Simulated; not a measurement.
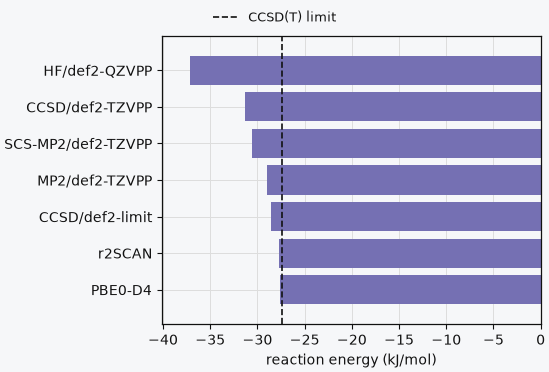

Electronic reaction energy of C₂H₉BOSi (CB(C)O[SiH3]) + ZnNH₃O ([NH2][Zn][OH]) → ZnSiNH₅O ([NH2][Zn][O][SiH3]) + C₂H₇BO (CB(C)O) (SMILES in brackets) at several levels (functionals in def2-TZVPP unless a basis is named), isolated molecules at PBE0-D4 triple-zeta geometries, minima by their frequencies, no zero-point or thermal terms. The line is frozen-core CCSD(T) at the basis limit (MP2 extrapolated from triple and quadruple zeta, plus CCSD(T) less MP2 in a smaller set). Choice of cores on heavy atoms: Zn/Cu 3s3p. No dispersion term is added to r2SCAN. The distance of CCSD/def2-TZVPP, SCS-MP2/def2-TZVPP and MP2/def2-TZVPP to the limit includes basis error.

**What range do the values span, the line included?**

From −37.2 kJ/mol (HF/def2-QZVPP) to −27.4 kJ/mol (CCSD(T) limit).

**Which level comes closest to the line (CCSD(T) limit), and which misses most?**

Closest PBE0-D4 (−27.6 kJ/mol), against −27.4 kJ/mol; farthest HF/def2-QZVPP (−37.2 kJ/mol).

Note: no scalar relativity up to krypton; one conformer of each flexible molecule.
